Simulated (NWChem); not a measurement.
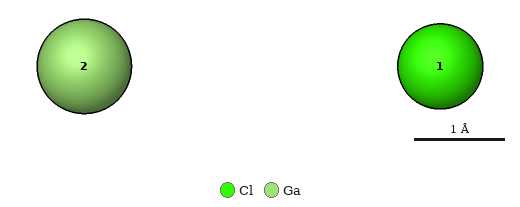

The input geometry (ball-and-stick view, seen on its broad side; atoms are numbered from 1 in the order of the input). Sticks are drawn by distance; a stretched bond gets none, so the picture shows separate pieces.

# Single-point calculation of GaCl

- system: GaCl
- method: CCSD(T)/cc-pVTZ, RHF (NWChem 7.3.0)

A bond length was changed on purpose from its optimised value. The run did not end well.

### Input
```
start test
title "ClGa energy"
memory 2200 mb
charge 0

geometry noautosym nocenter noautoz
 Cl     0.000000     0.000000    -1.796140
 Ga     0.000000     0.000000     2.192160
end

basis spherical bse
 * library cc-pVTZ
end

scf
 thresh 1e-08
 maxiter 80
end

ccsd
 freeze core 14
 maxiter 60
end

task ccsd(t)
```

Hardware: 1 thread of Intel Xeon @ 2.60GHz (Ice Lake), 24 GiB of memory available, shared host.

Command:
```bash
nwchem test.nw > test.out
```

### Output
```
Northwest Computational Chemistry Package (NWChem) 7.3.0
             --------------------------------------------------------

           Job information
           ---------------

    nwchem branch   = 7.3.0
    use scalapack   = T
    input           = test.nw
    prefix          = test.
    data base       = ./test.db
    status          = startup
    nproc           =        1

           Memory information
           ------------------

    heap     =     72089600 doubles =      550.0 Mbytes
    stack    =     72089597 doubles =      550.0 Mbytes
    global   =    144179200 doubles =     1100.0 Mbytes (distinct from heap & stack)
    total    =    288358397 doubles =     2200.0 Mbytes
    verify   = yes
    hardfail = no

           Directory information
           ---------------------

  0 permanent = .
  0 scratch   = .

                                NWChem Input Module
                                -------------------

                                    ClGa energy
                                    -----------

 Scaling coordinates for geometry "geometry" by  1.889725989
 (inverse scale =  0.529177249)

                             Geometry "geometry" -> ""
                             -------------------------

 Output coordinates in angstroms (scale by  1.889725989 to convert to a.u.)

  No.       Tag          Charge          X              Y              Z
 ---- ---------------- ---------- -------------- -------------- --------------
    1 Cl                  17.0000     0.00000000     0.00000000    -1.79614000
    2 Ga                  31.0000     0.00000000     0.00000000     2.19216000

      Atomic Mass
      -----------

      Cl                34.968850
      Ga                68.925700

 Effective nuclear repulsion energy (a.u.)      69.9236291710

            Nuclear Dipole moment (a.u.)
            ----------------------------
        X                 Y               Z
 ---------------- ---------------- ----------------
     0.0000000000     0.0000000000    70.7184219857

            XYZ format geometry
            -------------------
     2
 geometry
 Cl                    0.00000000     0.00000000    -1.79614000
 Ga                    0.00000000     0.00000000     2.19216000

 Summary of "ao basis" -> "" (spherical)
 ------------------------------------------------------------------------------
       Tag                 Description            Shells   Functions and Types
 ---------------- ------------------------------  ------  ---------------------
 *                          cc-pVTZ                   on all atoms

                      Basis "ao basis" -> "ao basis" (spherical)
                      -----
  [basis functions not shown]

 Summary of "ao basis" -> "ao basis" (spherical)
 ------------------------------------------------------------------------------
       Tag                 Description            Shells   Functions and Types
 ---------------- ------------------------------  ------  ---------------------
 Cl                         cc-pVTZ                 12       34   5s4p2d1f
 Ga                         cc-pVTZ                 15       43   6s5p3d1f

                                 NWChem SCF Module
                                 -----------------

                                    ClGa energy

  ao basis        = "ao basis"
  functions       =    77
  atoms           =     2
  closed shells   =    24
  open shells     =     0
  charge          =   0.00
  wavefunction    = RHF
  input vectors   = atomic
  output vectors  = ./test.movecs
  use symmetry    = F
  symmetry adapt  = F

 Summary of "ao basis" -> "ao basis" (spherical)
 ------------------------------------------------------------------------------
       Tag                 Description            Shells   Functions and Types
 ---------------- ------------------------------  ------  ---------------------
 Cl                         cc-pVTZ                 12       34   5s4p2d1f
 Ga                         cc-pVTZ                 15       43   6s5p3d1f

 Forming initial guess at       0.2s

      Superposition of Atomic Density Guess
      -------------------------------------

 Sum of atomic energies:       -2382.74958112

      Non-variational initial energy
      ------------------------------

 Total energy =   -2382.439081
 1-e energy   =   -3459.736475
 2-e energy   =    1007.373765
 HOMO         =      -0.409228
 LUMO         =      -0.000254

 Starting SCF solution at       8.7s

 ----------------------------------------------
         Quadratically convergent ROHF

 Convergence threshold     :          1.000E-08
 Maximum no. of iterations :           80
 Final Fock-matrix accuracy:          1.000E-10
 ----------------------------------------------

              iter       energy          gnorm     gmax       time
             ----- ------------------- --------- --------- --------
                 1    -2382.7152979998  6.99D-01  2.34D-01     17.6
                 2    -2382.7683101761  1.64D-01  5.71D-02     35.5
                 3    -2382.7714173486  1.23D-02  4.34D-03     57.8
                 4    -2382.7714519980  1.50D-04  3.60D-05     95.5
                 5    -2382.7714520051  3.79D-08  1.12D-08    157.4
                 6    -2382.7714520051  4.19D-10  1.96D-10    191.4

       Final RHF  results
       ------------------

         Total SCF energy =  -2382.771452005069
      One-electron energy =  -3458.975285930204
      Two-electron energy =   1006.280204754099
 Nuclear repulsion energy =     69.923629171036

        Time for solution =    182.8s

             Final eigenvalues
             -----------------

              1
    1 -378.9678
    2 -104.6515
    3  -48.3157
    4  -42.6410
    5  -42.6410
    6  -42.6409
    7  -10.3764
    8   -7.8425
    9   -7.8421
   10   -7.8421
   11   -6.5435
   12   -4.6304
   13   -4.6304
   14   -4.6294
   15   -1.3424
   16   -1.3424
   17   -1.3415
   18   -1.3415
   19   -1.3411
   20   -0.8798
   21   -0.5380
   22   -0.2967
   23   -0.2967
   24   -0.2927
   25   -0.0541
   26   -0.0541
   27   -0.0375
   28    0.1070
   29    0.2258
   30    0.2258
   31    0.2286
   32    0.2286
   33    0.2324
   34    0.2443

                       ROHF Final Molecular Orbital Analysis
                       -------------------------------------

 Vector   15  Occ=2.000000D+00  E=-1.342449D+00
              MO Center= -8.7D-17, -2.7D-16,  2.2D+00, r^2= 2.2D-01
   Bfn.  Coefficient  Atom+Function         Bfn.  Coefficient  Atom+Function
  ----- ------------  ---------------      ----- ------------  ---------------
    60      0.964931  2 Ga d  2

 Vector   16  Occ=2.000000D+00  E=-1.342449D+00
              MO Center= -1.6D-16, -2.1D-16,  2.2D+00, r^2= 2.2D-01
   Bfn.  Coefficient  Atom+Function         Bfn.  Coefficient  Atom+Function
  ----- ------------  ---------------      ----- ------------  ---------------
    56      0.964931  2 Ga d -2

 Vector   17  Occ=2.000000D+00  E=-1.341464D+00
              MO Center=  1.0D-16,  2.6D-16,  2.2D+00, r^2= 2.2D-01
   Bfn.  Coefficient  Atom+Function         Bfn.  Coefficient  Atom+Function
  ----- ------------  ---------------      ----- ------------  ---------------
    59      0.903796  2 Ga d  1              57     -0.342088  2 Ga d -1

 Vector   18  Occ=2.000000D+00  E=-1.341464D+00
              MO Center=  6.6D-17,  1.3D-16,  2.2D+00, r^2= 2.2D-01
   Bfn.  Coefficient  Atom+Function         Bfn.  Coefficient  Atom+Function
  ----- ------------  ---------------      ----- ------------  ---------------
    57      0.903796  2 Ga d -1              59      0.342088  2 Ga d  1

 Vector   19  Occ=2.000000D+00  E=-1.341142D+00
              MO Center=  9.6D-18,  6.4D-18,  2.2D+00, r^2= 2.2D-01
   Bfn.  Coefficient  Atom+Function         Bfn.  Coefficient  Atom+Function
  ----- ------------  ---------------      ----- ------------  ---------------
    58      0.966460  2 Ga d  0

 Vector   20  Occ=2.000000D+00  E=-8.798357D-01
              MO Center= -1.0D-17,  5.0D-18, -1.8D+00, r^2= 8.4D-01
   Bfn.  Coefficient  Atom+Function         Bfn.  Coefficient  Atom+Function
  ----- ------------  ---------------      ----- ------------  ---------------
     4      0.592003  1 Cl s                  5      0.446569  1 Cl s

 Vector   21  Occ=2.000000D+00  E=-5.379900D-01
              MO Center=  4.7D-17,  6.6D-17,  2.3D+00, r^2= 1.8D+00
   Bfn.  Coefficient  Atom+Function         Bfn.  Coefficient  Atom+Function
  ----- ------------  ---------------      ----- ------------  ---------------
    39      0.667606  2 Ga s                 38     -0.424107  2 Ga s
    40      0.151221  2 Ga s

 Vector   22  Occ=2.000000D+00  E=-2.967005D-01
              MO Center= -1.2D-17,  9.0D-17, -1.8D+00, r^2= 1.3D+00
   Bfn.  Coefficient  Atom+Function         Bfn.  Coefficient  Atom+Function
  ----- ------------  ---------------      ----- ------------  ---------------
    13      0.503170  1 Cl py                16      0.422597  1 Cl py
    10      0.244057  1 Cl py

 Vector   23  Occ=2.000000D+00  E=-2.967005D-01
              MO Center=  1.6D-17, -2.4D-17, -1.8D+00, r^2= 1.3D+00
   Bfn.  Coefficient  Atom+Function         Bfn.  Coefficient  Atom+Function
  ----- ------------  ---------------      ----- ------------  ---------------
    12      0.503170  1 Cl px                15      0.422597  1 Cl px
     9      0.244057  1 Cl px

 Vector   24  Occ=2.000000D+00  E=-2.927305D-01
              MO Center=  4.5D-17, -1.0D-16, -1.6D+00, r^2= 2.1D+00
   Bfn.  Coefficient  Atom+Function         Bfn.  Coefficient  Atom+Function
  ----- ------------  ---------------      ----- ------------  ---------------
    14      0.490579  1 Cl pz                17      0.402206  1 Cl pz
    11      0.231111  1 Cl pz

 Vector   25  Occ=0.000000D+00  E=-5.413316D-02
              MO Center= -7.0D-17, -1.0D-15,  2.3D+00, r^2= 4.2D+00
   Bfn.  Coefficient  Atom+Function         Bfn.  Coefficient  Atom+Function
  ----- ------------  ---------------      ----- ------------  ---------------
    54      0.660351  2 Ga py                51      0.430179  2 Ga py
    45      0.175444  2 Ga py

 Vector   26  Occ=0.000000D+00  E=-5.413316D-02
              MO Center= -8.4D-17, -2.5D-16,  2.3D+00, r^2= 4.2D+00
   Bfn.  Coefficient  Atom+Function         Bfn.  Coefficient  Atom+Function
  ----- ------------  ---------------      ----- ------------  ---------------
    53      0.660351  2 Ga px                50      0.430179  2 Ga px
    44      0.175444  2 Ga px

 Vector   27  Occ=0.000000D+00  E=-3.752052D-02
              MO Center=  6.6D-16,  1.3D-17,  2.4D+00, r^2= 4.7D+00
   Bfn.  Coefficient  Atom+Function         Bfn.  Coefficient  Atom+Function
  ----- ------------  ---------------      ----- ------------  ---------------
    55      0.655681  2 Ga pz                52      0.431498  2 Ga pz
    39     -0.340282  2 Ga s                 40      0.272917  2 Ga s
    46      0.189802  2 Ga pz                17      0.167078  1 Cl pz

 Vector   28  Occ=0.000000D+00  E= 1.070311D-01
              MO Center= -2.4D-15, -1.3D-15,  2.4D+00, r^2= 7.1D+00
   Bfn.  Coefficient  Atom+Function         Bfn.  Coefficient  Atom+Function
  ----- ------------  ---------------      ----- ------------  ---------------
    39      2.260404  2 Ga s                 40     -2.234737  2 Ga s
    37     -0.604260  2 Ga s                 38      0.310445  2 Ga s
    52      0.294098  2 Ga pz                36     -0.150600  2 Ga s

 Vector   29  Occ=0.000000D+00  E= 2.257847D-01
              MO Center=  1.0D-14,  3.6D-14,  2.2D+00, r^2= 4.4D+00
   Bfn.  Coefficient  Atom+Function         Bfn.  Coefficient  Atom+Function
  ----- ------------  ---------------      ----- ------------  ---------------
    70      1.045344  2 Ga d  2

 Vector   30  Occ=0.000000D+00  E= 2.257847D-01
              MO Center=  2.9D-15, -5.9D-14,  2.2D+00, r^2= 4.4D+00
   Bfn.  Coefficient  Atom+Function         Bfn.  Coefficient  Atom+Function
  ----- ------------  ---------------      ----- ------------  ---------------
    66      1.045344  2 Ga d -2

 Vector   31  Occ=0.000000D+00  E= 2.286467D-01
              MO Center= -4.5D-14,  3.1D-15,  2.5D+00, r^2= 4.9D+00
   Bfn.  Coefficient  Atom+Function         Bfn.  Coefficient  Atom+Function
  ----- ------------  ---------------      ----- ------------  ---------------
    51      0.766084  2 Ga py                50     -0.662767  2 Ga px
    54     -0.647946  2 Ga py                53      0.560561  2 Ga px
    67     -0.504498  2 Ga d -1              69     -0.436459  2 Ga d  1
    48     -0.241933  2 Ga py                47      0.209304  2 Ga px

 Vector   32  Occ=0.000000D+00  E= 2.286467D-01
              MO Center=  4.2D-14,  2.3D-14,  2.5D+00, r^2= 4.9D+00
   Bfn.  Coefficient  Atom+Function         Bfn.  Coefficient  Atom+Function
  ----- ------------  ---------------      ----- ------------  ---------------
    50      0.766084  2 Ga px                51      0.662767  2 Ga py
    53     -0.647946  2 Ga px                54     -0.560561  2 Ga py
    69      0.504498  2 Ga d  1              67     -0.436459  2 Ga d -1
    47     -0.241933  2 Ga px                48     -0.209304  2 Ga py

 Vector   33  Occ=0.000000D+00  E= 2.323583D-01
              MO Center= -1.3D-15,  5.4D-15,  2.5D+00, r^2= 4.9D+00
   Bfn.  Coefficient  Atom+Function         Bfn.  Coefficient  Atom+Function
  ----- ------------  ---------------      ----- ------------  ---------------
    52      0.888927  2 Ga pz                55     -0.757187  2 Ga pz
    68     -0.757099  2 Ga d  0              49     -0.274451  2 Ga pz

 Vector   34  Occ=0.000000D+00  E= 2.442767D-01
              MO Center= -4.3D-15,  2.6D-15,  1.8D+00, r^2= 5.0D+00
   Bfn.  Coefficient  Atom+Function         Bfn.  Coefficient  Atom+Function
  ----- ------------  ---------------      ----- ------------  ---------------
    50      0.801164  2 Ga px                69     -0.787864  2 Ga d  1
    53     -0.750359  2 Ga px                47     -0.269454  2 Ga px

 Vector   35  Occ=0.000000D+00  E= 2.442767D-01
              MO Center= -3.3D-15, -7.9D-15,  1.8D+00, r^2= 5.0D+00
   Bfn.  Coefficient  Atom+Function         Bfn.  Coefficient  Atom+Function
  ----- ------------  ---------------      ----- ------------  ---------------
    51      0.801164  2 Ga py                67      0.787864  2 Ga d -1
    54     -0.750359  2 Ga py                48     -0.269454  2 Ga py

 Vector   36  Occ=0.000000D+00  E= 2.979159D-01
              MO Center=  5.4D-16, -2.8D-16,  1.3D+00, r^2= 5.6D+00
   Bfn.  Coefficient  Atom+Function         Bfn.  Coefficient  Atom+Function
  ----- ------------  ---------------      ----- ------------  ---------------
    55     -0.999193  2 Ga pz                52      0.928716  2 Ga pz
    68      0.687066  2 Ga d  0              40      0.576918  2 Ga s
    39     -0.504183  2 Ga s                 49     -0.299530  2 Ga pz
    17     -0.272257  1 Cl pz                 4     -0.172432  1 Cl s

 Vector   37  Occ=0.000000D+00  E= 6.304144D-01
              MO Center=  1.2D-15,  1.1D-17, -1.7D+00, r^2= 3.7D+00
   Bfn.  Coefficient  Atom+Function         Bfn.  Coefficient  Atom+Function
  ----- ------------  ---------------      ----- ------------  ---------------
    15      1.369816  1 Cl px                12     -1.233197  1 Cl px
     6     -0.412983  1 Cl px

 center of mass
 --------------
 x =   0.00000000 y =   0.00000000 z =   1.60584592

 moments of inertia (a.u.)
 ------------------
        1317.780503220800           0.000000000000           0.000000000000
           0.000000000000        1317.780503220800           0.000000000000
           0.000000000000           0.000000000000           0.000000000000

  Mulliken analysis of the total density
  --------------------------------------

    Atom       Charge   Shell Charges
 -----------   ------   -------------------------------------------------------
    1 Cl  17    17.83   2.00  1.88  0.19  1.11  0.81  5.83  1.09  2.77  2.15  0.00  0.00  0.00
    2 Ga  31    30.17   2.00  2.00  2.01  0.50  1.22  0.27  6.00 -0.01  6.00  0.05  0.11  9.63  0.37  0.02  0.00

       Multipole analysis of the density wrt the origin
       ------------------------------------------------

     L   x y z        total         open         nuclear
     -   - - -        -----         ----         -------
     0   0 0 0     -0.000000      0.000000     48.000000

     1   1 0 0     -0.000000      0.000000      0.000000
     1   0 1 0     -0.000000      0.000000      0.000000
     1   0 0 1      6.070913      0.000000     70.718422

     2   2 0 0    -20.620520      0.000000      0.000000
     2   1 1 0      0.000000      0.000000      0.000000
     2   1 0 1     -0.000000      0.000000      0.000000
     2   0 2 0    -20.620520      0.000000      0.000000
     2   0 1 1     -0.000000      0.000000      0.000000
     2   0 0 2    -16.170265      0.000000    727.842010

                   Four-Index Transformation
                   -------------------------
          Number of basis functions:             77
          Number of shells:                      27
          Number of occupied orbitals:           24
          Number of occ. correlated orbitals:    10
          Block length:                          16
          Superscript MO index range:     15 -   24
          Subscript MO index range:       15 -   77
          MO coefficients read from:  ./test.movecs
          Number of operator matrices in core:  110
          Half-transformed integrals produced

     Pass:    1     Index range:   15  -   24     Time:     26.00
 ------------------------------------------
 MP2 Energy (coupled cluster initial guess)
 ------------------------------------------
 Reference energy:          -2382.771452005069477
 MP2 Corr. energy:             -0.294894043890638
 Total MP2 energy:          -2383.066346048959986

 ****************************************************************************
              the segmented parallel ccsd program:    1 nodes
 ****************************************************************************

 level of theory    ccsd(t)
 number of core        14
 number of occupied    10
 number of virtual     53
 number of deleted      0
 total functions       77
 number of shells      27
 basis label          566

   ***** ccsd parameters *****
   iprt   =     0
   convi  =  0.100E-05
   maxit  =    60
   mxvec  =     5
 memory            144166908
  Using  1 OpenMP thread(s) in CCSD
  Failed reading restart vector from ./test.t2
  Using MP2 initial guess vector

 iter     correlation     delta       rms       T2     Non-T2      Main
             energy      energy      error      ampl     ampl      Block
                                                time     time      time
   1     -0.3078494815 -3.078D-01  6.954D-02    16.84     0.00    16.71
   2     -0.3184280627 -1.058D-02  1.573D-01    16.89     0.00    16.76
   3     -0.3185792441 -1.512D-04  2.282D-02    16.80     0.00    16.68
   4     -0.3201478185 -1.569D-03  8.953D-03    16.82     0.00    16.70
   5     -0.3208117237 -6.639D-04  1.163D-02    16.74     0.01    16.62
   6     -0.3209392557 -1.275D-04  1.158D-02    16.58     0.00    16.46
   7     -0.3208945832  4.467D-05  3.277D-03    16.40     0.00    16.28
```

### Outcome

```tsv
quantity	value
outcome	stopped at the time limit
basis functions	77
wall time	5.7 min
peak memory	0.17 GiB
```

### Diagnosis

The run was cut off by its time limit, so the output is incomplete.
